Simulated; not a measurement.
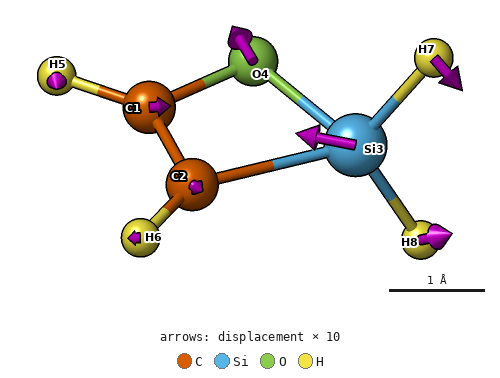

A relaxation of C2H4OSi. The starting structure is drawn; purple arrows show the displacements, 10 times their true length. The two geometries are superimposed by the best rigid fit.

The picture is a ball-and-stick view, seen from a free direction.

Method: RKS PBE0-D4/def2-TZVP.

The input:
```yaml
crystal:
  periodic: [false, false, false]
  atoms:
    - {symbol: C, position_ang: [-0.681420, 0.813990, -0.459010]}
    - {symbol: C, position_ang: [0.233500, 0.839430, 0.510720]}
    - {symbol: Si, position_ang: [0.452630, -1.001500, 0.159870]}
    - {symbol: O, position_ang: [-0.746100, -0.479530, -0.936730]}
    - {symbol: H, position_ang: [-1.331450, 1.543640, -0.912440]}
    - {symbol: H, position_ang: [0.563600, 1.659230, 1.115610]}
    - {symbol: H, position_ang: [1.632460, -1.424060, -0.573650]}
    - {symbol: H, position_ang: [-0.123220, -1.951200, 1.095640]}
basis:
  gaussian: {orbitals: def2-TZVP}
hamiltonian: {xc: pbe0, dispersion: d4}
relax: {f_tol: 0.005, max_steps: 200}
```

Command:
```bash
dft run in.yaml --threads 2 --pin off --events-out ev --progress --plain --max-ram 4352MiB
```

### What did the optimiser do to the structure, and how much energy did it gain?

Over 6 geometry steps the energy falls by 3.43 kcal/mol. The largest force component goes from 2.2 to 0.0031 eV/Å. Si3 moves most after the best rigid fit: 0.066 Å. By element the largest moves are Si 0.066 Å, O 0.063 Å, H 0.048 Å, C 0.024 Å. Near-neighbour distances that change, for instance: C2–Si3 1.887 → 1.829 Å, Si3–H7 1.452 → 1.483 Å, C1–C2 1.333 → 1.344 Å, C1–H5 1.077 → 1.087 Å. Among the angles between lasting bonds that change: H7–Si3–H8 117.2° → 109.6°, C1–O4–Si3 91.8° → 86.8°, C2–Si3–O4 74.9° → 78.6°. Cost: 42 s on 2 threads of Arm Neoverse N1, on a shared host.
